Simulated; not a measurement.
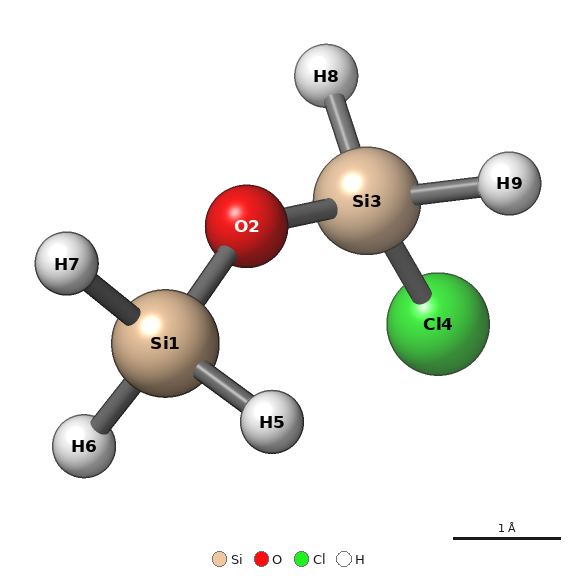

Simulated data, not a measurement (program: the program).

Numbered structure. Geometry: moved along internal coordinates away from the minimum.

Give these bond angles: O2–Si1–H5, O2–Si1–H6, O2–Si1–H7, Si1–O2–Si3, O2–Si3–Cl4, O2–Si3–H8, O2–Si3–H9, Cl4–Si3–H8, Cl4–Si3–H9.

| angle | degrees |
| --- | --- |
| O2–Si1–H5 | 109.9 |
| O2–Si1–H6 | 109.9 |
| O2–Si1–H7 | 107.5 |
| Si1–O2–Si3 | 146.2 |
| O2–Si3–Cl4 | 132.6 |
| O2–Si3–H8 | 108.9 |
| O2–Si3–H9 | 110.4 |
| Cl4–Si3–H8 | 96.3 |
| Cl4–Si3–H9 | 95.2 |

Run time: the run behind this (9 atoms in its input) took 1.4 s on 4 threads (processor not recorded). The program was a development build.
